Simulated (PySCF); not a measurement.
**Geometry relaxation of C2H2O (charge +1)**

System: C2H2O, charge +1, multiplicity 2, SMILES [CH2+][C]=O.
Method: PBE0-D3(BJ)/def2-SVP geometry optimisation, gas phase (PySCF 2.14.0).

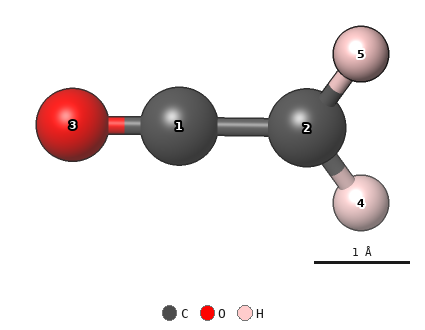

Figure 1. The starting structure (ball-and-stick view, seen at a tilt; atoms are numbered from 1 in the order of the input). Bond lengths as drawn: C–C 1.34 Å, C–H 1.09 Å and C–O 1.12 Å.

**Results in brief**

| quantity | value |
| --- | --- |
| outcome | converged |
| total energy | −151.963906 hartree |
| ⟨S²⟩ | 0.758 |
| point group | C2v |
| hardware | 1 CPU thread, shared host |
| wall time | 3.5 s |
| peak memory | 0.44 GiB |

**The input**
```
{"job": {"xc": "PBE0", "basis": "def2-SVP", "d3": "d3bj", "grid": 1, "kind": "geom"}, "charge": 1, "multiplicity": 2}
C     -0.682985    -0.335767    -0.607788
C     -1.631226    -0.051075     0.299688
O      0.109987    -0.573568    -1.366168
H     -2.225852     0.861732     0.235958
H     -1.841338    -0.721908     1.134277
```

The first line tells a small driver script what to run in PySCF; the rest is the geometry in Å.

Launched with:
```bash
OMP_NUM_THREADS=1 python <driver script> task.json out
```

**The program's output**
```
step   0  E = -151.96208437  max force = 0.024506
step   1  E = -151.96387640  max force = 0.001315
step   2  E = -151.96390663  max force = 0.000310
step   3  E = -151.96390591  max force = 0.000370
optimisation converged
```

**Trajectory as extended XYZ (Å, eV, eV/Å), 4 frames, from step=0 to step=3**
```
5
Properties=species:S:1:pos:R:3:forces:R:3 step=0 energy=-4135.09894
C    -0.6830   -0.3358   -0.6078    0.8718  -0.2585  -0.8333
C    -1.6312   -0.0511    0.2997   -1.2601   0.3855   1.2049
O     0.1100   -0.5736   -1.3662    0.3566  -0.1200  -0.3419
H    -2.2258    0.8617    0.2360   -0.0751   0.3743  -0.2298
H    -1.8413   -0.7219    1.1343    0.1070  -0.3813   0.2000
5
Properties=species:S:1:pos:R:3:forces:R:3 step=1 energy=-4135.14770
C    -0.6816   -0.3422   -0.6107    0.0676  -0.0284  -0.0666
C    -1.6538   -0.0389    0.3209   -0.0146   0.0185   0.0168
O     0.1100   -0.5922   -1.3691    0.0199  -0.0135  -0.0203
H    -2.2161    0.8999    0.2015   -0.0268  -0.0221   0.0525
H    -1.8236   -0.7488    1.1447   -0.0462   0.0455   0.0175
5
Properties=species:S:1:pos:R:3:forces:R:3 step=2 energy=-4135.14852
C    -0.6800   -0.3498   -0.6138   -0.0069  -0.0085   0.0047
C    -1.6505   -0.0347    0.3188    0.0019   0.0159   0.0011
O     0.1089   -0.6100   -1.3718   -0.0048  -0.0044   0.0030
H    -2.2125    0.9048    0.2041    0.0076  -0.0048  -0.0048
H    -1.8312   -0.7326    1.1505    0.0022   0.0017  -0.0041
5
Properties=species:S:1:pos:R:3:forces:R:3 step=3 energy=-4135.14851
C    -0.6825   -0.3590   -0.6140   -0.0190  -0.0059   0.0157
C    -1.6485   -0.0283    0.3185    0.0136   0.0129  -0.0089
O     0.1024   -0.6322   -1.3716   -0.0084  -0.0023   0.0062
H    -2.2028    0.9149    0.1990    0.0079   0.0024  -0.0117
H    -1.8340   -0.7177    1.1558    0.0059  -0.0071  -0.0013
```

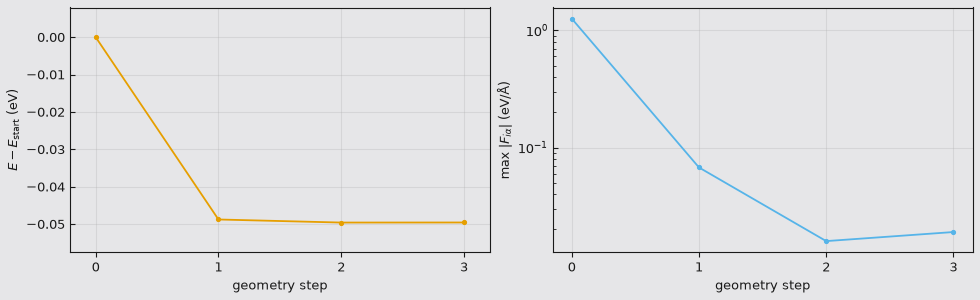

Figure 2. Progress of the relaxation, step by step (steps are counted from 0).

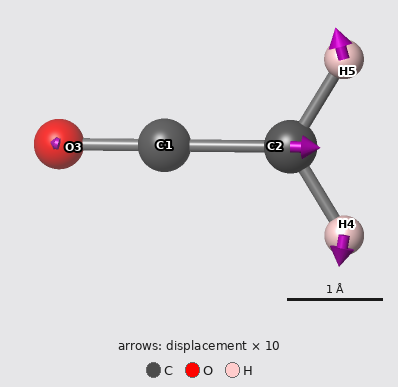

Figure 3. The starting structure with the displacements as pink arrows, magnified 10 times (ball-and-stick view, seen at a tilt). The two geometries are laid on each other by the best rigid fit. H5 moves most after the best rigid fit: 0.035 Å. By element the largest moves are H 0.035 Å, C 0.032 Å, O 0.010 Å. Among the contacts that change: C1–C2 1.343 → 1.383 Å, C2–H4 1.091 → 1.101 Å. Among the angles that change: H4–C2–H5 117.0° → 122.3°, C1–C2–H5 121.5° → 118.8°, C1–C2–H4 121.5° → 118.9°. The energy falls by 0.050 eV in 3 geometry steps. The largest force component goes from 1.3 to 0.019 eV/Å. (Atoms are counted from 1 in the order of the input.)
